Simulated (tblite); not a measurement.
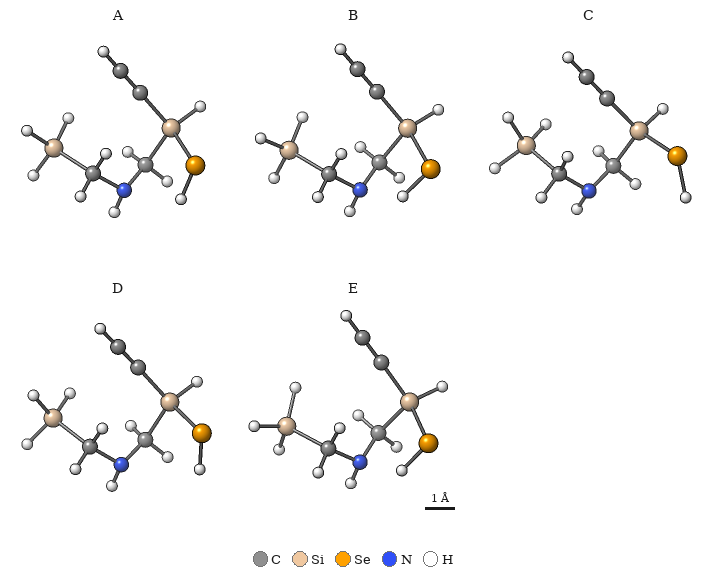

5 geometries from one relaxation of C₄H₁₁NSeSi₂, in shuffled order. The picture is a ball-and-stick view, seen at a tilt.

All numbers below come from GFN2-xTB geometry optimisation, gas phase in tblite. 

Put them in the order of the run, from the start to the converged end.

Answer. C, D, A, B, E. They are steps 0, 34, 43, 60, 133, at +16.4 kcal/mol, +4.05 kcal/mol, +2.82 kcal/mol, +0.72 kcal/mol relative to the last. The largest move after the best rigid fit is that of an H atom, 1.74 Å. By element the largest moves are H 1.74 Å, Se 0.71 Å, C 0.64 Å, Si 0.35 Å, N 0.22 Å. Among the contacts that change: H–Se 1.530 → 1.443 Å, C–Si 1.846 → 1.921 Å, C–H 1.128 → 1.091 Å, H–N 1.050 → 1.016 Å. Bond angles that change, for instance: Si–Se–H 110.9° → 89.2°, Se–Si–C 114.4° → 102.6°, N–C–H 116.3° → 107.3°. Among other motions, groups turn about C–Si by about 45°, Se–Si by about 30°, C–Si by about 30°. The energy falls by 16.4 kcal/mol in 133 geometry steps.

The GFN2-xTB geometry optimisation behind this (19 atoms in its input) needed 2.4 s of wall time on one thread of Arm Neoverse N1, with a peak memory of 0.18 GiB. The host was shared, so the time is rough.
